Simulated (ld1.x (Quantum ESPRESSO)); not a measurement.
# A PAW potential for Lu, from input to tests

Task: generate the file, and judge it by its errors in other configurations, its logarithmic derivatives, its ghosts and its cutoff.

Method: ld1.x (Quantum ESPRESSO) 7.5, PBE, scalar-relativistic.

## (1) Settings

The settings as typed:

| Quantity | Value |
| --- | --- |
| element | lutetium (Lu, Z = 71) |
| type | PAW |
| frozen core | [Kr] 4d10 |
| valence charge | 25 |
| reference configuration | 4f14 5s2 5p6 5d1 6s2 6p0 |
| partial waves | 5s (bound): rcut 1.90, rcutus 2.20 bohr; 6s (bound): rcut 1.90, rcutus 2.20 bohr; 5p (bound): rcut 1.85, rcutus 2.35 bohr; 6p (bound, empty): rcut 1.85, rcutus 2.35 bohr; 5d (bound): rcut 2.90, rcutus 3.35 bohr; 5d channel at 4.3 Ry: rcut 2.90, rcutus 3.35 bohr; 4f (bound): rcut 1.20, rcutus 1.30 bohr; 4f channel at 0.35 Ry: rcut 1.20, rcutus 1.30 bohr |
| local potential | all-electron potential smoothed inside 1.50 bohr (lloc = -2) |
| core correction | not asked for |
| augmentation charge | BESSEL, radius 1.10 bohr |

The nodes and maxima of the atom's own shells, from an earlier all-electron run, set the scale for the radii.

All-electron outer shells of the reference configuration (PBE, scalar-relativistic, ld1.x):

```tsv
shell	level (eV)	outermost node (bohr)	outermost maximum (bohr)
4p	-358.18	0.25	0.47
4d	-191.92	0.23	0.48
5s	-61.06	0.57	1.04
5p	-31.66	0.61	1.19
4f	-9.62	–	0.47
6s	-4.66	1.41	3.08
5d	-1.75	0.68	1.84
6p	-1.34	1.73	4.26
```

## (2) The generation run

Lu.in reads:

```
 &input
   title='Lu', zed=71., rel=1, dft='PBE', iswitch=3,
   config='[Xe] 4f14 5d1 6s2 6p0',
   nld=4, rlderiv=3.65, eminld=-6.0, emaxld=5.0, deld=0.02
 /
 &inputp
   pseudotype=3, lpaw=.true., tm=.true., lloc=-2, rcloc=1.50,
   nlcc=.false.,
   which_augfun='BESSEL', rmatch_augfun=1.10,
   file_pseudopw='Lu.UPF', file_wfcaegen='ae.wfc', file_wfcncgen='nc.wfc', file_beta='beta', file_chi='chi', file_wfcusgen='us.wfc'
 /
8
5S  1  0   2.00   0.00  1.90  2.20  0.0
6S  2  0   2.00   0.00  1.90  2.20  0.0
5P  2  1   6.00   0.00  1.85  2.35  0.0
6P  3  1   0.00   0.00  1.85  2.35  0.0
5D  3  2   1.00   0.00  2.90  3.35  0.0
5D  3  2   0.00   4.30  2.90  3.35  0.0
4F  4  3  14.00   0.00  1.20  1.30  0.0
4F  4  3   0.00   0.35  1.20  1.30  0.0
 &test
   configts(1)='4f14 5s2 5p6 5d1 6s2 6p0'
 /
```

Launch:

```
$ ld1.x < Lu.in > Lu.out
```

Output in Lu.out (without the banner and most projector matrices):

```text
     Program LD1 v.7.5
     --------------------------- All-electron run ----------------------------

     Lu
     scalar relativistic calculation

     atomic number is 71.00
     dft =PBE   lsd =0 sic =0 latt =0  beta=0.20 tr2=1.0E-14
     Exchange-correlation= PBE
                           (   1   4   3   4   0   0   0)
     mesh =1271 r(mesh) = 100.71756 a.u. xmin = -7.00 dx = 0.01250
     1 Ry =  13.60569312 eV, c = 137.03599908

     n l     nl                  e(Ry)          e(Ha)          e(eV)
     1 0     1S 1( 2.00)     -4648.5360     -2324.2680    -63246.5547
     2 0     2S 1( 2.00)      -791.2845      -395.6422    -10765.9736
     2 1     2P 1( 6.00)      -696.0548      -348.0274     -9470.3078
     3 0     3S 1( 2.00)      -179.3236       -89.6618     -2439.8215
     3 1     3P 1( 6.00)      -150.7516       -75.3758     -2051.0794
     4 0     4S 1( 2.00)       -35.6988       -17.8494      -485.7065
     4 1     4P 1( 6.00)       -26.3256       -13.1628      -358.1779
     3 2     3D 1(10.00)      -116.4756       -58.2378     -1584.7315
     5 0     5S 1( 2.00)        -4.4877        -2.2439       -61.0585
     5 1     5P 1( 6.00)        -2.3270        -1.1635       -31.6611
     4 2     4D 1(10.00)       -14.1055        -7.0527      -191.9148
     4 3     4F 1(14.00)        -0.7073        -0.3537        -9.6238
     5 2     5D 1( 1.00)        -0.1286        -0.0643        -1.7493
     6 0     6S 1( 2.00)        -0.3424        -0.1712        -4.6591
     6 1     6P 1( 0.00)        -0.0988        -0.0494        -1.3448

     final scf error:  8.3E-15 reached in  37 iterations

     Etot =  -29126.697660 Ry,  -14563.348830 Ha, -396288.910042 eV

     Ekin =   31830.985536 Ry,   15915.492768 Ha,  433082.621009 eV
     Encl =  -71781.075823 Ry,  -35890.537911 Ha, -976631.289685 eV
     Eh   =   11423.681959 Ry,    5711.840979 Ha,  155427.111063 eV
     Exc  =    -600.289331 Ry,    -300.144666 Ha,   -8167.352428 eV

     normalization and overlap integrals

     s(1S/1S) =  1.000000  <r> =   0.0193  <r2> =    0.0005  r(max) =   0.0121
     s(2S/2S) =  1.000000  <r> =   0.0818  <r2> =    0.0079  r(max) =   0.0689
     s(2P/2P) =  1.000000  <r> =   0.0729  <r2> =    0.0065  r(max) =   0.0564
     s(3S/3S) =  1.000000  <r> =   0.2126  <r2> =    0.0517  r(max) =   0.1969
     s(3P/3P) =  1.000000  <r> =   0.2123  <r2> =    0.0523  r(max) =   0.1920
     s(4S/4S) =  1.000000  <r> =   0.4779  <r2> =    0.2579  r(max) =   0.4437
     s(4P/4P) =  1.000000  <r> =   0.5078  <r2> =    0.2935  r(max) =   0.4664
     s(3D/3D) =  1.000000  <r> =   0.1925  <r2> =    0.0434  r(max) =   0.1572
     s(5S/5S) =  1.000000  <r> =   1.1711  <r2> =    1.5453  r(max) =   1.0380
     s(5P/5P) =  1.000000  <r> =   1.3946  <r2> =    2.2180  r(max) =   1.1910
     s(4D/4D) =  1.000000  <r> =   0.5475  <r2> =    0.3481  r(max) =   0.4782
     s(4F/4F) =  1.000000  <r> =   0.7246  <r2> =    0.7011  r(max) =   0.4664
     s(5D/5D) =  1.000000  <r> =   2.9304  <r2> =   11.0633  r(max) =   1.8447
     s(6S/6S) =  1.000000  <r> =   3.6444  <r2> =   15.1664  r(max) =   3.0797
     s(6P/6P) =  1.000000  <r> =   5.3952  <r2> =   33.9240  r(max) =   4.2623

     ------------------------ End of All-electron run ------------------------

     --------------------- Generating PAW atomic setup --------------------

      Generating local potential from pseudized AE potential:
      Matching radius rcloc =   1.5000
      Enforcing V''(0)=0 (lloc=-2)

      Local pseudo, rcloc= 1.510 Estimated cut-off energy=    13.92 Ry

      Computing core charge for PAW:

       r > 0.57 : true rho core
       r < 0.57 : rho core = a sin(br)/r    a= 102.04  b=   4.32

      Integrated core pseudo-charge :  20.64
      Wfc-us  5S rcutus= 2.197  Estimated cut-off energy=    11.84 Ry
      Wfc-us  6S rcutus= 2.197  Estimated cut-off energy=    24.15 Ry
      Wfc-us  5P rcutus= 2.369  Estimated cut-off energy=    15.36 Ry
      Wfc-us  6P rcutus= 2.369  Estimated cut-off energy=    28.69 Ry
      Wfc-us  5D rcutus= 3.361  Estimated cut-off energy=    10.16 Ry
      Wfc-us  5D rcutus= 3.361  Estimated cut-off energy=    15.87 Ry
      Wfc-us  4F rcutus= 1.300  Estimated cut-off energy=    94.74 Ry
      Wfc-us  4F rcutus= 1.300  Estimated cut-off energy=   138.17 Ry

     Required augmentation: BESSEL   radius:    1.100000
     Suggested rho cutoff for augmentation: 126.62 Ry

     Estimated PAW energy =-1079.837293 Ryd

     The PAW screened D coefficients
     2.07954     3.12671     0.00000     0.00000     0.00000     0.00000
     0.00000     0.00000
     3.12671     1.97268     0.00000     0.00000     0.00000     0.00000
     0.00000     0.00000
     0.00000     0.00000    -0.42248     0.64471     0.00000     0.00000
     0.00000     0.00000
     0.00000     0.00000     0.64471     0.24912     0.00000     0.00000
     0.00000     0.00000
     0.00000     0.00000     0.00000     0.00000    -0.10311     0.09218
     0.00000     0.00000
     0.00000     0.00000     0.00000     0.00000     0.09218     0.61225
     0.00000     0.00000
     0.00000     0.00000     0.00000     0.00000     0.00000     0.00000
    -3.67658    -2.05367
     0.00000     0.00000     0.00000     0.00000     0.00000     0.00000
    -2.05367    -1.34662

     The PAW descreened D coefficients (US)
     3.25903    -2.66024     0.00000     0.00000     0.00000     0.00000
     0.00000     0.00000
    -2.66024    -2.63795     0.00000     0.00000     0.00000     0.00000
     0.00000     0.00000
     0.00000     0.00000     6.36779    -2.65125     0.00000     0.00000
     0.00000     0.00000
     0.00000     0.00000    -2.65125    -2.55950     0.00000     0.00000
     0.00000     0.00000
     0.00000     0.00000     0.00000     0.00000     7.83072     5.20304
     0.00000     0.00000
     0.00000     0.00000     0.00000     0.00000     5.20304     1.10464
     0.00000     0.00000
     0.00000     0.00000     0.00000     0.00000     0.00000     0.00000
     4.06172     1.85282
     0.00000     0.00000     0.00000     0.00000     0.00000     0.00000
     1.85282     0.65064

     ------------------- End of pseudopotential generation -------------------

     [... the all-electron block is printed once more ...]


     Computing logarithmic derivative in   3.64585
     Computing logarithmic derivative in   3.64585
     Computing the partial wave expansion
     R is outside the sphere for l=    0 j= 0.00
     R is outside the sphere for l=    0 j= 0.00
     R is outside the sphere for l=    1 j= 0.00
     R is outside the sphere for l=    1 j= 0.00
     R is outside the sphere for l=    2 j= 0.00
     R is outside the sphere for l=    2 j= 0.00
     R is outside the sphere for l=    3 j= 0.00
     R is outside the sphere for l=    3 j= 0.00

     ---------------------- Testing the pseudopotential ----------------------

     Lu
     scalar relativistic calculation

     atomic number is 71.00   valence charge is 25.00
     dft = SLA  PW   PBX  PBC   lsd =0 sic =0 latt =0  beta=0.20 tr2=1.0E-14
     mesh =1271 r(mesh) = 100.71756 xmin = -7.00 dx = 0.01250

     n l     nl             e AE (Ry)        e PS (Ry)    De AE-PS (Ry)
     4 3     4F   1(14.00)       -0.70733       -0.70728       -0.00005
     1 0     5S   1( 2.00)       -4.48772       -4.48768       -0.00004
     2 1     5P   1( 6.00)       -2.32704       -2.32701       -0.00003
     3 2     5D   1( 1.00)       -0.12857       -0.12856       -0.00001
     2 0     6S   1( 2.00)       -0.34244       -0.34244        0.00000
     3 1     6P   1( 0.00)       -0.09884       -0.09884        0.00000

     eps = 7.1E-15  iter = 13

     Etot =  -29126.697660 Ry,  -14563.348830 Ha, -396288.910042 eV
     Etotps = -1079.837308 Ry,    -539.918654 Ha,  -14691.935038 eV

     Ekin =     984.117505 Ry,     492.058753 Ha,   13389.600774 eV
     Encl =   -1992.732283 Ry,    -996.366142 Ha,  -27112.503920 eV
     Ehrt =     529.066897 Ry,     264.533448 Ha,    7198.321842 eV
     Ecxc =    -600.289427 Ry,    -300.144714 Ha,   -8167.353735 eV

     ---------------------- End of pseudopotential test ----------------------
```

Run time: 2.9 s. Hardware: 1 thread of Neoverse-V2, shared host. (Generation and the later configuration tests together.)

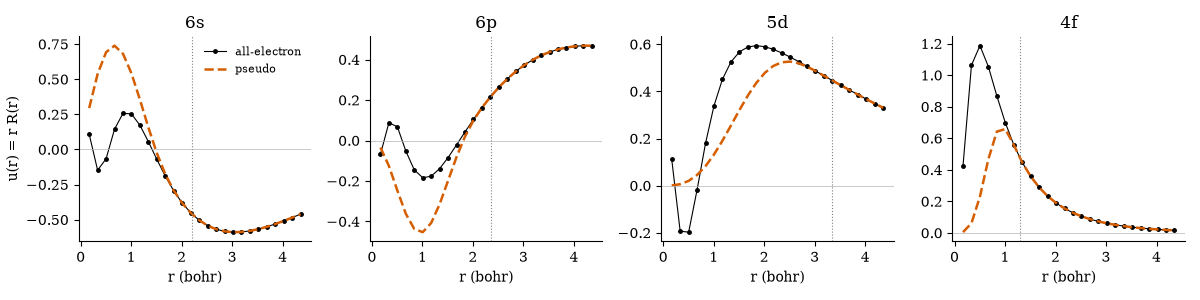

Bound waves of the atom and their pseudo partners (6s, 6p, 5d, 4f), with the matching radii dotted. The curves join 26 sampled radii, too few to resolve the innermost nodes.

(Continued in part 2 of 2.)
